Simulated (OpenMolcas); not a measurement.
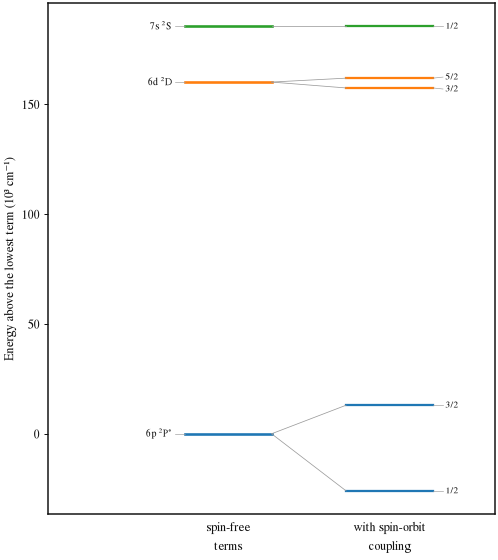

*Terms of Rn VI (Rn⁵⁺) without and with spin-orbit coupling; numbers at the right are J.*

6p ²P° (at 0) splits over 39,000 cm⁻¹ into J = 1/2, 3/2 from the bottom up (normal); 6d ²D (at 160,000 cm⁻¹) splits over 4,460 cm⁻¹ into J = 3/2, 5/2 from the bottom up (normal); 7s ²S (at 186,000 cm⁻¹) gives the one level J = 1/2. The ground level lies 26,000 cm⁻¹ below the lowest term.

# Run report: Rn⁵⁺, multiconfigurational calculation

System: Rn⁵⁺.
Method: state-averaged SS-RASPT2, IPEA shift 0.25, imaginary shift 0.1 hartree, closed shells 5d 6s correlated, active space 1 electron in the shells 6p 6d 7s; RAS3 6d 7s with at most 1 electron, basis ANO-RCC, DKH2 scalar Hamiltonian, spin-orbit coupling by RASSI with atomic mean-field integrals (OpenMolcas).

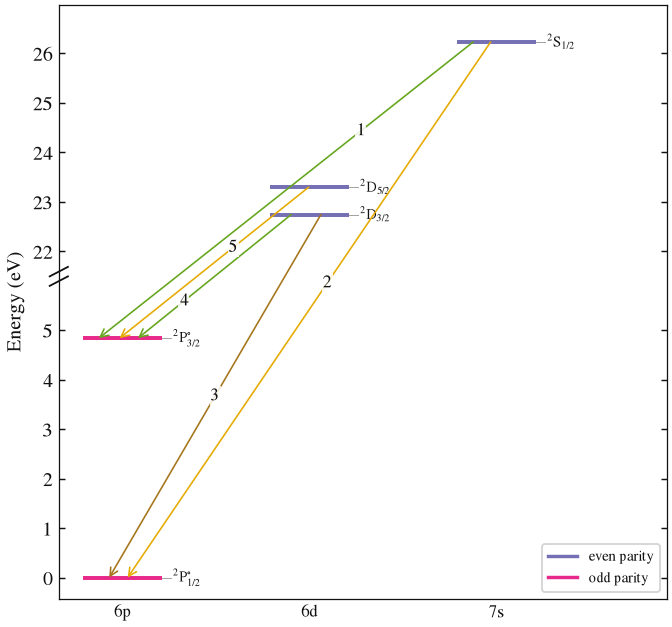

*Levels of Rn⁵⁺ with 5 numbered transitions. Rates are at computed energies.*

```
No.     Upper      Lower  Type  λ (vacuum)   A (s⁻¹)
  1  7s ²S₁/₂  6p ²P°₃/₂    E1     58.0 nm   7.9×10⁹
  2  7s ²S₁/₂  6p ²P°₁/₂    E1     47.3 nm   7.3×10⁹
  3  6d ²D₃/₂  6p ²P°₁/₂    E1     54.5 nm  1.7×10¹⁰
  4  6d ²D₃/₂  6p ²P°₃/₂    E1     69.2 nm   1.7×10⁹
  5  6d ²D₅/₂  6p ²P°₃/₂    E1     67.2 nm  1.1×10¹⁰
```

Line 3 has the largest rate; it falls in the extreme ultraviolet region.

These pictures come from the run below.

## Input file
```
&GATEWAY
Coord
1

Rn 0.0 0.0 0.0
Basis=ANO-RCC
Group=XYZ
NoMove
AngMom=0.0 0.0 0.0
AMFI
&SEWARD
&RASSCF
FileOrb=start.orb
Symmetry=2
Spin=2
nActEl=1 0 1
Inactive=21 19
Ras2=0 3
Ras3=6 0
CIRoot=3 3 1
SDav=3
CIMx=300
Iter=120 100
PrWF=0.3
OrbListing=Nothing
MaxOrb=0
Thrs=2.0e-7 1.0e-1 5.0e-4
Atom
>>> COPY $Project.JobIph JOB001
&RASSCF
FileOrb=start.orb
Symmetry=1
Spin=2
nActEl=1 0 1
Inactive=21 19
Ras2=0 3
Ras3=6 0
CIRoot=6 6 1
SDav=6
CIMx=300
Iter=120 100
PrWF=0.3
OrbListing=Nothing
MaxOrb=0
Thrs=2.0e-7 1.0e-1 5.0e-4
Atom
>>> COPY $Project.JobIph JOB002
&RASSI
NrOfJobIphs=2 3 6
1 2 3
1 2 3 4 5 6
IphNames
JOB001
JOB002
EJob
SpinOrbit
DIPRint=1.0
SOCoupling=1000.0
Subsets=2
MEES
Property=10
'ANGMOM' 1 'ANGMOM' 2 'ANGMOM' 3 'MLTPL  1' 1 'MLTPL  1' 2 'MLTPL  1' 3
'AMFI' 1 'AMFI' 2 'AMFI' 3 'MLTPL  2' 6
SOProperty=3
'ANGMOM' 1 'ANGMOM' 2 'ANGMOM' 3
>>> COPY JOB001 $Project.JobIph
&CASPT2
Multistate=3 1 2 3
Frozen=15 19
IPEA=0.25
Imaginary=0.1
MaxIter=60
WThr=0.0 0.3 0.05
PrWF=0.5
NoMix
>>> COPY JOB002 $Project.JobIph
&CASPT2
Multistate=6 1 2 3 4 5 6
Frozen=15 19
IPEA=0.25
Imaginary=0.1
MaxIter=60
WThr=0.0 0.3 0.05
PrWF=0.5
NoMix
```

The file start.orb holds starting orbitals from an earlier step. A driver script formed the levels outside the program, from RASSI's spin-orbit matrix and the CASPT2 energies (for multi-state variants, the effective Hamiltonian), averaged over the components of each term or state. The log and the time are those of the CASPT2 step.

Command:
```bash
OMP_NUM_THREADS=1 MOLCAS_MEM=2252 MOLCAS_PROJECT=a pymolcas a.inp > a.log  # once for each step of the input, in one work folder
```

## Output (extracts)
```
--- CASPT2 ---
Orbital specifications:
      -----------------------

      Symmetry species                           1   2
                                                ag  au
      Frozen orbitals                           15  19
      Inactive orbitals                          6   0
      Active orbitals                            6   3
      Secondary orbitals                        65  50
      Deleted orbitals                           0   0
      Number of basis functions                 92  72
Type of calculation                        MS-CASPT2
      Fock operator                              state-specific
      IPEA shift                                 0.25
      Real shift                                 0.00
      Imaginary shift                            0.10
      The input orbitals will be transformed to quasi-canonical
Reference energy:      -23527.8431184968
      E2 (Non-variational):      -0.5027351649
      Shift correction:          -0.0001473500
      E2 (Variational):          -0.5028825148
      Total energy:          -23528.3460010116
      Residual norm:              0.0000003204
      Reference weight:           0.93171
      Contributions to the CASPT2 correlation energy
      Active & Virtual Only:          0.0000000000
      One Inactive Excited:          -0.0541466637
      Two Inactive Excited:          -0.4485885012
Reference energy:      -23527.8431184920
      E2 (Non-variational):      -0.5027351651
      Shift correction:          -0.0001473500
      E2 (Variational):          -0.5028825151
      Total energy:          -23528.3460010070
      Residual norm:              0.0000003204
      Reference weight:           0.93171
      Contributions to the CASPT2 correlation energy
      Active & Virtual Only:          0.0000000000
      One Inactive Excited:          -0.0541466639
      Two Inactive Excited:          -0.4485885012
::    CASPT2 Root  1     Total energy: -23528.34600101
::    CASPT2 Root  2     Total energy: -23528.34600101
::    CASPT2 Root  3     Total energy: -23528.34600101
::    MS-CASPT2 Root  1     Total energy: -23528.34600101
::    MS-CASPT2 Root  2     Total energy: -23528.34600101
::    MS-CASPT2 Root  3     Total energy: -23528.34600101
--- CASPT2 ---
Orbital specifications:
      -----------------------

      Symmetry species                           1   2
                                                ag  au
      Frozen orbitals                           15  19
      Inactive orbitals                          6   0
      Active orbitals                            6   3
      Secondary orbitals                        65  50
      Deleted orbitals                           0   0
      Number of basis functions                 92  72
Type of calculation                        MS-CASPT2
      Fock operator                              state-specific
      IPEA shift                                 0.25
      Real shift                                 0.00
      Imaginary shift                            0.10
      The input orbitals will be transformed to quasi-canonical
Reference energy:      -23527.0889844690
      E2 (Non-variational):      -0.5268679469
      Shift correction:          -0.0006948770
      E2 (Variational):          -0.5275628238
      Total energy:          -23527.6165472928
      Residual norm:              0.0000000265
      Reference weight:           0.90255
      Contributions to the CASPT2 correlation energy
      Active & Virtual Only:         -0.0000000001
      One Inactive Excited:          -0.0587890940
      Two Inactive Excited:          -0.4680788528
Reference energy:      -23527.0889844690
      E2 (Non-variational):      -0.5268762856
      Shift correction:          -0.0006952844
      E2 (Variational):          -0.5275715699
      Total energy:          -23527.6165560389
      Residual norm:              0.0000000271
      Reference weight:           0.90254
      Contributions to the CASPT2 correlation energy
      Active & Virtual Only:         -0.0000000001
      One Inactive Excited:          -0.0587990509
      Two Inactive Excited:          -0.4680772346
::    CASPT2 Root  1     Total energy: -23527.61654729
::    CASPT2 Root  2     Total energy: -23527.61655604
::    CASPT2 Root  3     Total energy: -23527.61654850
::    CASPT2 Root  4     Total energy: -23527.61656247
::    CASPT2 Root  5     Total energy: -23527.61654638
::    CASPT2 Root  6     Total energy: -23527.50064875
::    MS-CASPT2 Root  1     Total energy: -23527.61656673
::    MS-CASPT2 Root  2     Total energy: -23527.61655506
::    MS-CASPT2 Root  3     Total energy: -23527.61655031
::    MS-CASPT2 Root  4     Total energy: -23527.61654527
::    MS-CASPT2 Root  5     Total energy: -23527.61654335
::    MS-CASPT2 Root  6     Total energy: -23527.50064871
```

## Spin-orbit levels, grouped by J and assigned

```
Configuration   Level  E (cm⁻¹)  LS purity (%)  Landé g
           6p  ²P°₁/₂         0            100    0.666
           6p  ²P°₃/₂    39,000            100    1.334
           6d   ²D₃/₂   183,400            100    0.800
           6d   ²D₅/₂   187,900            100    1.200
           7s   ²S₁/₂   211,500            100    2.002
```

## Summary

- outcome: converged
- lowest level: 6p ²P°₁/₂
- first excited level: 6p ²P°₃/₂, 39,005 cm⁻¹
- energy of the lowest spin-free term: −23528.34600 hartree
- energy of the lowest spin-orbit level: −23528.46448 hartree
- CASPT2 correlation energy: −0.5029 hartree
- largest spread among components of a term: 3.5 cm⁻¹
- lowest reference weight: 0.903
- hardware: 1 thread of Intel Xeon @ 2.90GHz (Ice Lake), 192 GiB of memory available, shared host
- wall time: 36 s

## Notes

The run is of multi-state type; this report uses its single-state energies. To bear in mind: spin-orbit splittings of 6p ions too small; only configurations of the active space are included.
